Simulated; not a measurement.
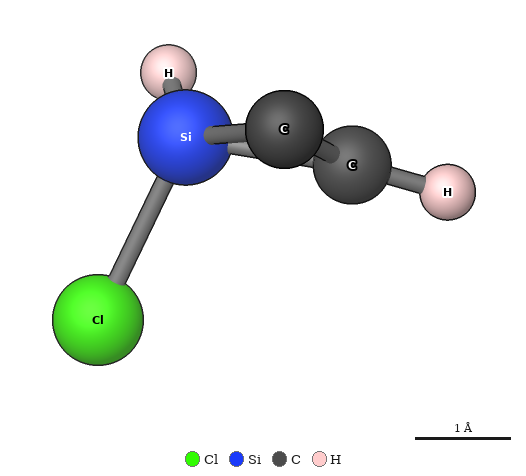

C$_{2}$H$_{2}$ClSi (charge −1), before the relaxation. A ball-and-stick model, seen at a tilt.

The run was meant to prepare an end point of a later path (hydrogen shift) calculation, from a guessed geometry; whether the relaxed structure still is that end point isn't judged here.

Computed with an electronic-structure code, RKS B3LYP-D4/def2-SVP.

Input file:
```yaml
crystal:
  periodic: [false, false, false]
  atoms:
    - { symbol: Cl, position_ang: [-1.05999, -0.98503, -1.91571] }
    - { symbol: Si, position_ang: [-0.0246, 0.50855, -0.63918] }
    - { symbol: C, position_ang: [-0.7242, 0.94545, 1.07292] }
    - { symbol: C, position_ang: [0.08888, -0.12649, 1.09393] }
    - { symbol: H, position_ang: [1.22852, 0.51511, -1.39271] }
    - { symbol: H, position_ang: [0.4914, -0.85759, 1.78074] }
total_charge: -1
basis:
  gaussian: { orbitals: def2-SVP }
hamiltonian:
  xc: b3lyp
  dispersion: d4
relax:
  f_tol: 0.02
  max_steps: 50
```

Run as
```bash
dft run input.yaml --threads 1 --pin off --max-ram 2048MiB --backend cpu --events-out ev --progress --plain --runs-dir out
```

### What does the optimiser find from here?

The energy falls by 18.1 kJ/mol in 10 accepted moves (11 points after the start). Largest force component: 1.6 eV/Å at the start, 0.011 eV/Å at the end. The line search rejected the trial step at point 9 of the run, counted from 0. The largest move after the best rigid fit is that of Si2, 0.24 Å. Largest moves by element: Si 0.24 Å, H 0.18 Å, Cl 0.12 Å, C 0.08 Å. Some distances before and after: Si2–C4 1.849 → 1.769 Å, Cl1–Si2 2.221 → 2.174 Å, Si2–H5 1.462 → 1.495 Å, C3–C4 1.346 → 1.370 Å. Bond angles that change, for instance: Cl1–Si2–C4 109.7° → 120.7°, C3–Si2–H5 141.1° → 131.8°, C4–Si2–H5 115.6° → 124.5°.

Final geometry:

```xyz
6

Cl   -1.1190   -0.9379   -2.0107
Si    0.0243    0.2742   -0.6141
C    -0.6590    0.9567    1.0355
C     0.1210   -0.1683    1.0962
H     1.1958    0.6769   -1.4514
H     0.4371   -0.8016    1.9445
```

After the run, drawn alike:

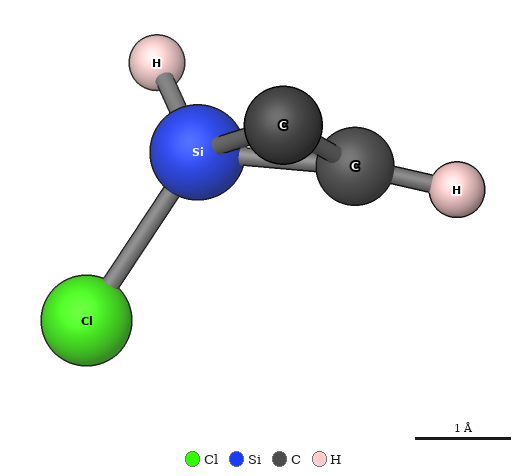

Limits of the set-up: the basis has no diffuse functions, which an anion needs.

Timing: the B3LYP-D4/def2-SVP relaxation behind this (6 atoms in its input) took 20 s of wall time on one thread of Intel Xeon 6975P-C (Granite Rapids), with a peak memory of 0.16 GiB. The host was shared, and the program was a development build.
